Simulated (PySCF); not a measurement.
Geometry relaxation, with input and output: GeH6S (part 1 of 2)

System: GeH6S.
Method: RKS PBE0-D4/def2-TZVP, density fitting (PySCF 2.14.0).

The geometry is a transition state displaced along its imaginary mode. The reaction was set up to form Ge1–H7 and S2–H6 and to break Ge1–S2 and H6–H7 (atoms counted from 1 in the order of the input); sticks are drawn by distance alone.

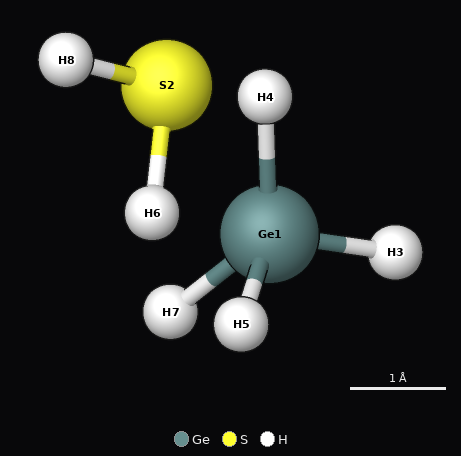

The structure as given in the input (ball-and-stick view, seen at a tilt; atoms are numbered from 1 in the order of the input). Sticks mark near contacts.

## Key numbers

```json
{"quantity": "outcome", "value": "converged"}
{"quantity": "total energy", "value": "−67440.2623 eV"}
{"quantity": "largest force (length of the vector) at the end", "value": "0.007 eV/Å"}
{"quantity": "hardware", "value": "4 threads of Intel Xeon, 31 GiB of memory available, shared host"}
{"quantity": "wall time", "value": "2 min (CPU time 6.7 min)"}
{"quantity": "peak memory", "value": "1.2 GiB"}
```

## The input
```python
import json, numpy as np
from pyscf import gto, scf, dft, mp, cc
EV, BOHR = 27.211386245988, 0.529177210903
mol = gto.M(atom="""
Ge -0.662428 -0.556547 -0.311174
S 1.819605 0.496806 0.609774
H 0.043766 -1.512910 -1.279011
H -0.647287 -1.143874 1.189211
H -2.149578 -0.286814 -0.548517
H 0.822926 0.944977 -0.292174
H -0.366671 0.875885 -0.920007
H 1.139668 1.182278 1.551898
""", basis="def2-tzvp", charge=0, spin=0, max_memory=7225, verbose=0)
def mean_field(mol, dm=None):
    mf = dft.RKS(mol, xc="pbe0").density_fit()
    mf.conv_tol = 1e-9; mf.grids.level = 4
    mf.kernel(dm0=dm)
    if not mf.converged: mf = mf.newton().run(mf.mo_coeff, mf.mo_occ)
    assert mf.converged
    return mf
def d4(mol):
    from pyscf.dispersion.dftd4 import DFTD4Dispersion
    real = gto.M(atom=[(mol.atom_pure_symbol(i), mol.atom_coord(i)) for i in range(8)], unit='B', charge=mol.charge, spin=None, basis='def2-svp', verbose=0)
    r = DFTD4Dispersion(real, xc="pbe0", atm=True).get_dispersion(grad=True); return r["energy"], r["gradient"]
def energy_and_gradient(mol, dm=None):
    mf = mean_field(mol, dm); e, g = d4(mol)
    return mf, (mf.e_tot + e) * EV, (mf.nuc_grad_method().kernel()[:8] + g) * EV / BOHR
out = {}
# rational-function steps on a BFGS-updated Hessian; the first Hessian (eV/A^2) comes from GFN2-xTB
H = np.load("h0.npy"); x = mol.atom_coords(unit="A").ravel(); dm = old = None; trust = 0.2; steps = []
for it in range(90):
    mol.set_geom_(x.reshape(-1, 3), unit="A"); mf, e, g = energy_and_gradient(mol, dm); g = g.ravel(); dm = mf.make_rdm1()
    print(f"relax step {it + 1}: E = {e:.6f} eV, largest force component {abs(g).max():.4f} eV/A", flush=True); steps.append([e, x.reshape(-1, 3).tolist(), (-g).reshape(-1, 3).tolist()])
    if abs(g).max() < 0.008: out['converged'] = True; break
    if old is not None:
        s, z = x - old[0], g - old[1]
        if s @ z > 1e-8: H = H + np.outer(z, z) / (s @ z) - np.outer(H @ s, H @ s) / (s @ H @ s)
        trust = max(0.03, trust / 2) if e > old[2] + 1e-4 else min(0.35, trust * 1.3)
    w, V = np.linalg.eigh(H); w = np.maximum(abs(w), 0.08); f = V.T @ g; M = np.diag(np.append(w, 0.0)); M[-1, :-1] = M[:-1, -1] = f
    dx = V @ (-f / (w - np.linalg.eigvalsh(M)[0])); big = np.linalg.norm(dx.reshape(-1, 3), axis=1).max(); dx *= min(1, trust / big)
    old = (x, g, e); x = x + dx
out.update(energy=e, forces=steps[-1][2], positions=steps[-1][1], steps=steps)
out['s2'] = mf.spin_square()[0]; out['nelec'] = mol.nelec
print(f"Total energy {out['energy']:.6f} eV, <S^2> {out['s2']:.4f}")
json.dump(out, open("out.json", "w"), default=float)
```

Run as:
```bash
OMP_NUM_THREADS=4 python run.py
```

## What the program printed
```
relax step 1: E = -67438.864173 eV, largest force component 1.5299 eV/A
relax step 2: E = -67439.635714 eV, largest force component 0.8863 eV/A
relax step 3: E = -67440.014727 eV, largest force component 0.4688 eV/A
relax step 4: E = -67440.134931 eV, largest force component 0.6847 eV/A
relax step 5: E = -67440.169281 eV, largest force component 1.0770 eV/A
relax step 6: E = -67440.204459 eV, largest force component 0.6276 eV/A
relax step 7: E = -67440.223243 eV, largest force component 0.4132 eV/A
relax step 8: E = -67440.222477 eV, largest force component 0.8579 eV/A
relax step 9: E = -67440.235550 eV, largest force component 0.3674 eV/A
relax step 10: E = -67440.232912 eV, largest force component 0.3923 eV/A
relax step 11: E = -67440.241892 eV, largest force component 0.2306 eV/A
relax step 12: E = -67440.246244 eV, largest force component 0.0711 eV/A
relax step 13: E = -67440.248311 eV, largest force component 0.0416 eV/A
relax step 14: E = -67440.249376 eV, largest force component 0.0419 eV/A
relax step 15: E = -67440.250698 eV, largest force component 0.0652 eV/A
relax step 16: E = -67440.251916 eV, largest force component 0.0571 eV/A
relax step 17: E = -67440.253332 eV, largest force component 0.0558 eV/A
relax step 18: E = -67440.255554 eV, largest force component 0.0270 eV/A
relax step 19: E = -67440.256239 eV, largest force component 0.1526 eV/A
relax step 20: E = -67440.256484 eV, largest force component 0.1255 eV/A
relax step 21: E = -67440.257472 eV, largest force component 0.0290 eV/A
relax step 22: E = -67440.257676 eV, largest force component 0.0454 eV/A
relax step 23: E = -67440.258153 eV, largest force component 0.0339 eV/A
relax step 24: E = -67440.259177 eV, largest force component 0.0335 eV/A
relax step 25: E = -67440.259877 eV, largest force component 0.0709 eV/A
relax step 26: E = -67440.260251 eV, largest force component 0.0854 eV/A
relax step 27: E = -67440.260764 eV, largest force component 0.0766 eV/A
relax step 28: E = -67440.260987 eV, largest force component 0.0389 eV/A
relax step 29: E = -67440.261239 eV, largest force component 0.0190 eV/A
relax step 30: E = -67440.261509 eV, largest force component 0.0265 eV/A
relax step 31: E = -67440.261783 eV, largest force component 0.0175 eV/A
relax step 32: E = -67440.261964 eV, largest force component 0.0179 eV/A
relax step 33: E = -67440.262069 eV, largest force component 0.0112 eV/A
relax step 34: E = -67440.262132 eV, largest force component 0.0238 eV/A
relax step 35: E = -67440.262178 eV, largest force component 0.0148 eV/A
relax step 36: E = -67440.262219 eV, largest force component 0.0112 eV/A
relax step 37: E = -67440.262239 eV, largest force component 0.0112 eV/A
relax step 38: E = -67440.262256 eV, largest force component 0.0055 eV/A
```

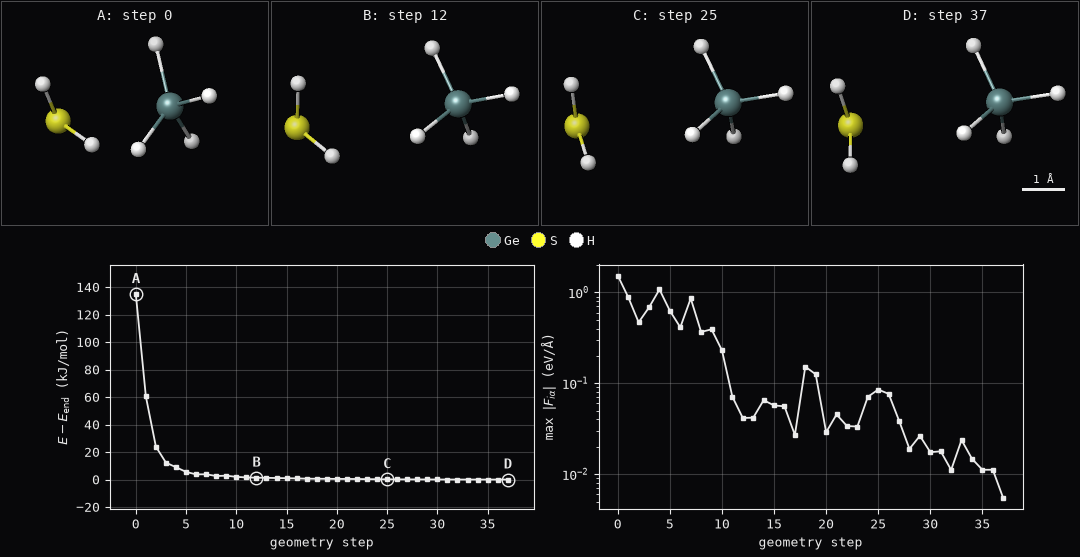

Frames of the relaxation (ball-and-stick view, seen at a tilt) above the curves, on which the letters mark them (the first geometry is step 0 here and step 1 in the log).

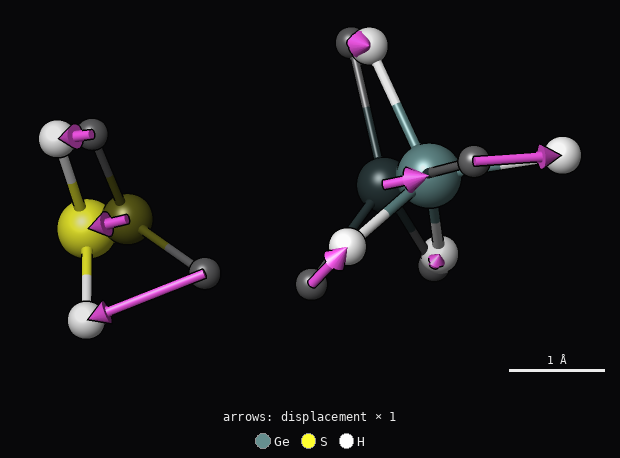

Start (faint) and end (solid) with the displacements as pink arrows, at true length (ball-and-stick view, seen at a tilt). The two geometries are laid on each other by the best rigid fit. The atom that moves furthest after the best rigid fit is H6 (1.38 Å). Largest moves by element: H 1.38 Å, Ge 0.54 Å, S 0.49 Å. Among the contacts that change: Ge1–H4 1.611 → 1.534 Å, S2–H6 1.417 → 1.342 Å, Ge1–H7 1.584 → 1.535 Å, Ge1–H5 1.530 → 1.538 Å. Among the angles that change: H4–Ge1–H7 133.3° → 109.6°, H5–Ge1–H7 87.8° → 108.8°, H3–Ge1–H5 117.4° → 109.4°. Over 37 geometry steps the energy falls by 134.9 kJ/mol. Largest force component: 1.5 eV/Å at the start, 0.0055 eV/Å at the end. (Atoms are counted from 1 in the order of the input.)

```
Total energy -67440.262256 eV, <S^2> 0.0000
```

## Trajectory as extended XYZ (Å, eV, eV/Å), 26 of the 38 frames kept, from step=1 to step=38
```
8
Properties=species:S:1:pos:R:3:forces:R:3 step=1 energy=-67438.86417
Ge   -0.6624   -0.5565   -0.3112   -1.3078  -0.5549   0.3364
S     1.8196    0.4968    0.6098    0.2619   0.8652  -0.0411
H     0.0438   -1.5129   -1.2790   -0.1261  -0.0294   0.0348
H    -0.6473   -1.1439    1.1892    0.2026   0.7321  -0.9906
H    -2.1496   -0.2868   -0.5485   -0.6365  -0.6340  -0.2325
H     0.8229    0.9450   -0.2922    1.5299  -0.0907   0.6004
H    -0.3667    0.8759   -0.9200   -0.1530  -0.1034   0.2026
H     1.1397    1.1823    1.5519    0.2292  -0.1850   0.0899
8
Properties=species:S:1:pos:R:3:forces:R:3 step=2 energy=-67439.63571
Ge   -0.7958   -0.5784   -0.3714   -0.6331  -0.7785  -0.2034
S     1.9440    0.6101    0.6354    0.8033   0.3171   0.7685
H    -0.0396   -1.5399   -1.2827   -0.0954  -0.1231  -0.1078
H    -0.6148   -0.9948    1.0694    0.0805   0.1260   0.3099
H    -2.2683   -0.4226   -0.6350   -0.8207  -0.4932  -0.2466
H     0.9905    0.9357   -0.2310    0.3083   0.2294  -0.3383
H    -0.4097    0.8001   -0.7826    0.0832   0.8863  -0.1872
H     1.1937    1.1897    1.5978    0.2738  -0.1639   0.0049
8
Properties=species:S:1:pos:R:3:forces:R:3 step=4 energy=-67440.13493
Ge   -0.9742   -0.5804   -0.4280   -0.6847  -0.4623  -0.1746
S     2.1913    0.7317    0.7332    0.3356  -0.0892  -0.3655
H    -0.1946   -1.5754   -1.2875    0.1112  -0.0228  -0.0370
H    -0.7297   -0.8640    1.0482   -0.0904  -0.0707   0.1505
H    -2.4845   -0.7136   -0.8047    0.3907   0.0930   0.1723
H     1.2729    0.9466   -0.2362    0.3017   0.0528   0.2852
H    -0.4882    0.8267   -0.7093   -0.1160   0.3680  -0.2227
H     1.4069    1.2283    1.6842   -0.2481   0.1313   0.1917
8
Properties=species:S:1:pos:R:3:forces:R:3 step=5 energy=-67440.16928
Ge   -1.0653   -0.5480   -0.4618    0.4506   0.2562  -0.0607
S     2.3233    0.6986    0.7313    0.5965  -0.1065   1.0770
H    -0.3251   -1.5077   -1.3837    0.0999  -0.1123  -0.1296
H    -0.8100   -0.9357    0.9802    0.0870  -0.0509   0.3264
H    -2.5450   -0.6353   -0.7199   -0.5374   0.0823  -0.1757
H     1.4354    0.9694   -0.1902   -0.6361   0.2634  -0.6009
H    -0.5165    0.8836   -0.7047   -0.2943  -0.2115  -0.0130
H     1.5032    1.0750    1.7487    0.2338  -0.1207  -0.4235
8
Properties=species:S:1:pos:R:3:forces:R:3 step=7 energy=-67440.22324
Ge   -1.0897   -0.5857   -0.4194   -0.3983  -0.0578  -0.3342
S     2.4252    0.7699    0.7034   -0.2844   0.0903  -0.0886
H    -0.3026   -1.5275   -1.3524   -0.0796   0.1009   0.0735
H    -0.7967   -0.9380    1.0304    0.0609  -0.0179   0.2144
H    -2.6215   -0.7403   -0.6756    0.4132   0.0587   0.0212
H     1.4879    0.9762   -0.2482    0.2560  -0.0214   0.1312
H    -0.6722    0.8740   -0.6999   -0.0815  -0.1091   0.0125
H     1.5699    1.1715    1.6617    0.1137  -0.0436  -0.0299
8
Properties=species:S:1:pos:R:3:forces:R:3 step=8 energy=-67440.22248
Ge   -1.1477   -0.5627   -0.3881   -0.1481   0.0474  -0.0053
S     2.4781    0.6722    0.6393    0.8579  -0.4184  -0.2287
H    -0.4538   -1.5758   -1.3047    0.0938   0.0187   0.0368
H    -0.8630   -0.8576    1.0899    0.0033  -0.0420  -0.0374
H    -2.6594   -0.6389   -0.6570    0.0131   0.0271   0.0409
H     1.5787    0.9550   -0.2913   -0.3199   0.1502  -0.2730
H    -0.6642    0.8654   -0.7026   -0.0252  -0.0640  -0.0415
H     1.7319    1.1427    1.6145   -0.4749   0.2810   0.5082
8
Properties=species:S:1:pos:R:3:forces:R:3 step=10 energy=-67440.23291
Ge   -1.1856   -0.5636   -0.3894    0.3047   0.2052  -0.3757
S     2.5323    0.6725    0.6806   -0.2424   0.0644  -0.3923
H    -0.4248   -1.5667   -1.2715   -0.0773   0.0141   0.0285
H    -0.9307   -0.8756    1.0691    0.0636  -0.0446   0.3508
H    -2.6794   -0.6137   -0.6732   -0.2186  -0.0308  -0.0752
H     1.6559    0.9724   -0.3157    0.3207  -0.0844   0.3613
H    -0.6604    0.8546   -0.7229   -0.1032  -0.1474   0.0684
H     1.6934    1.1202    1.6235   -0.0475   0.0235   0.0342
8
Properties=species:S:1:pos:R:3:forces:R:3 step=11 energy=-67440.24189
Ge   -1.1875   -0.5701   -0.3718   -0.1290  -0.1101   0.0008
S     2.5526    0.7026    0.6076    0.1494  -0.0783  -0.0274
H    -0.4259   -1.5628   -1.2682   -0.0804   0.0613   0.0374
H    -0.8767   -0.8810    1.1021   -0.0201   0.0548  -0.0693
H    -2.7130   -0.6815   -0.6113    0.2306   0.0000   0.0091
H     1.6395    0.9962   -0.3225   -0.0525   0.0360  -0.1499
H    -0.7347    0.8595   -0.7137   -0.0225  -0.0112   0.0243
H     1.7465    1.1371    1.5787   -0.0756   0.0475   0.1750
```
